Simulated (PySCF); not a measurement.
# Run report: Rh³⁺, atomic calculation

Rh³⁺, configuration 1s2 2s2 2p6 3s2 3p6 3d10 4s2 4p6 4d6, multiplicity 5. Computed at this level: unrestricted HF, def2-QZVPPD with ECP28, scalar-relativistic core potential (PySCF).

### Log (extracts)
```
damping factor = 0
level_shift factor = 0
DIIS = <class 'pyscf.scf.diis.CDIIS'>
diis_start_cycle = 1
diis_space = 10
diis_damp = 0
SCF conv_tol = 1e-09
SCF conv_tol_grad = None
number electrons alpha = 9  beta = 5
cycle= 1 E= -107.839318737407  delta_E= -0.0065  |g|= 0.0316  |ddm|= 0.0374
cycle= 2 E= -107.839584506037  delta_E= -0.000266  |g|= 0.00774  |ddm|= 0.00956
cycle= 3 E= -107.839606191146  delta_E= -2.17e-05  |g|= 0.000825  |ddm|= 0.00484
cycle= 4 E= -107.839606885699  delta_E= -6.95e-07  |g|= 0.000236  |ddm|= 0.0013
cycle= 5 E= -107.839606950627  delta_E= -6.49e-08  |g|= 7.01e-05  |ddm|= 0.000449
cycle= 6 E= -107.839606956716  delta_E= -6.09e-09  |g|= 1.39e-05  |ddm|= 0.000164
cycle= 7 E= -107.839606956915  delta_E= -1.99e-10  |g|= 1.99e-06  |ddm|= 2.91e-05
converged SCF energy = -107.839606956915  <S^2> = 6.0027537  2S+1 = 5.0011014
```

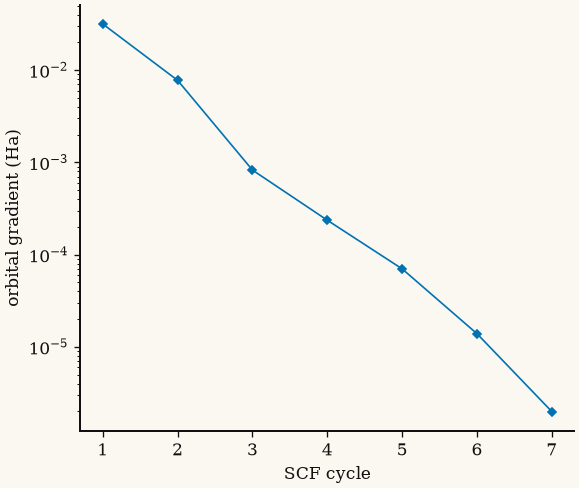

*Convergence: orbital gradient against the SCF cycle.*

The residual falls at every step. It goes from 0.032 to 2.0×10⁻⁶ in 7 steps.

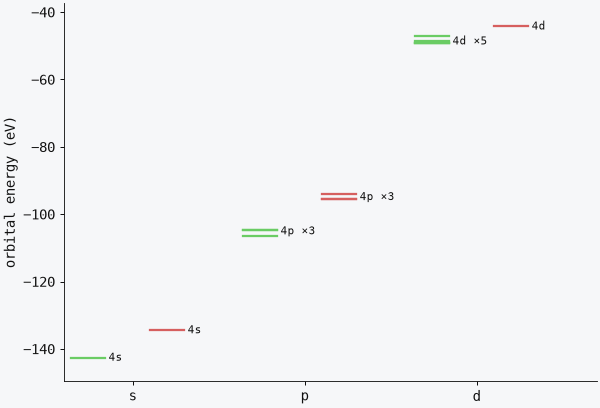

*Orbital energies of the mean field, from the top down to −142.7 eV, by angular momentum, α spin at the left of each column and β at the right; ×n counts the orbitals under one label.*

The highest filled orbital is 4d β at −44.2 eV, the lowest empty one d β at −28.0 eV.

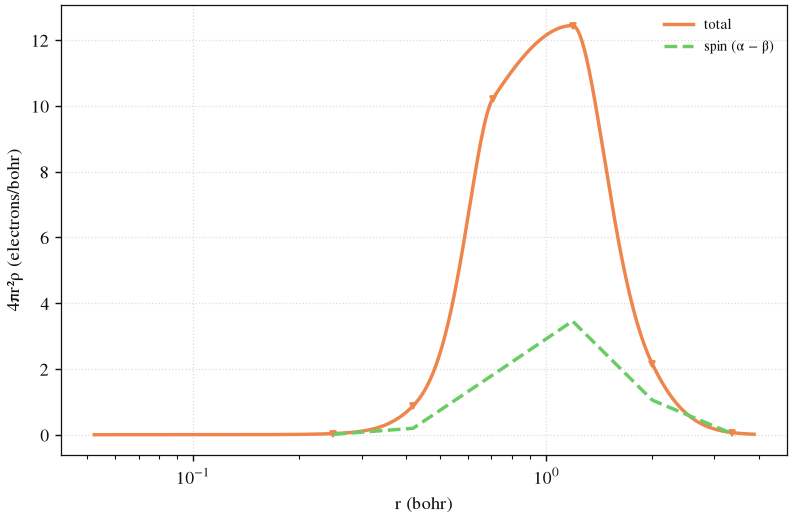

*Spherically averaged radial density 4πr²ρ of the mean field (valence electrons alone, under a core potential) and its spin part; markers are the stored points, which are sparse, and the line is a monotone interpolation between them.*

The largest stored value is 12.4 electrons/bohr at r = 1.2 bohr. Root-mean-square radii of the shells: 4s 1.05, 4p 1.15, 4d 1.47 bohr.

### The input
```python
from pyscf import gto, scf, dft, mp, cc
mol = gto.M(atom="Rh 0 0 0", charge=3, spin=4, symmetry="D2h",
            basis="def2-QZVPPD",
            ecp="def2-QZVPPD")
mf = scf.UHF(mol)
mf.irrep_nelec = {'Ag': (3, 1), 'B1g': (1, 1), 'B2g': (1, 0), 'B3g': (1, 0), 'B1u': (1, 1), 'B2u': (1, 1), 'B3u': (1, 1)}
mf.kernel()
```

The script is an equivalent of what the driver set up; the driver started from orbitals of its own, so the log can be shorter than this script's would be, and it computed the properties (radii, ⟨L²⟩, response) afterwards. It held the occupations shell by shell, which the script's counts by irreducible representation don't always enforce.

### Key numbers

| quantity | value |
| --- | --- |
| outcome | converged |
| total energy (valence electrons, under a core potential) | −107.839607 hartree |
| ⟨S²⟩ | 6.003 |
| ⟨L²⟩ | 6.03 |
| SCF iterations | 7 |
| hardware | 1 CPU thread, shared host |
| CPU time | 1.4 s (integrals apart) |
